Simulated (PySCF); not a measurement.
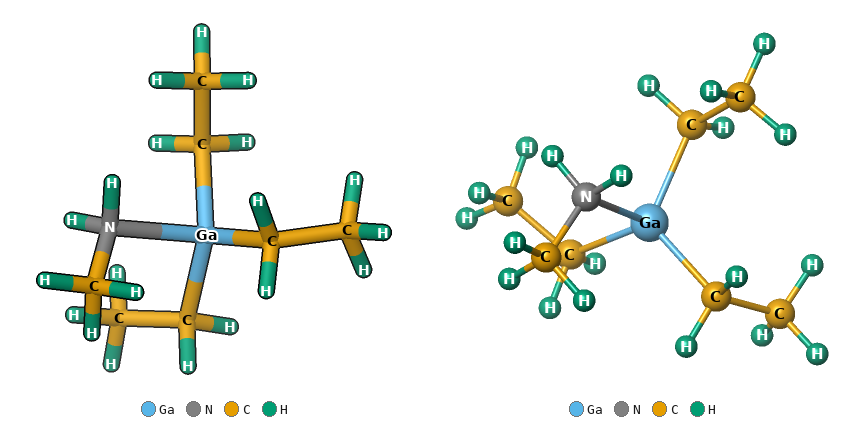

The same structure drawn twice, from different directions.

Computed geometry: PBE0-D3(BJ)/def2-SVP optimisation. No frequency run is at hand to confirm it as a minimum.

Describe the molecule.

Formula C7H20GaN. The point group is C1. Coordination: 1 Ga tetrahedral; 1 N tetrahedral; 7 C tetrahedral.

The PBE0-D3(BJ)/def2-SVP geometry optimisation behind this (29 atoms in its input) took 7.2 min (wall time) on 2 threads of Intel Xeon Platinum 8259CL, with a peak memory of 1.8 GiB. The host was shared with other jobs.
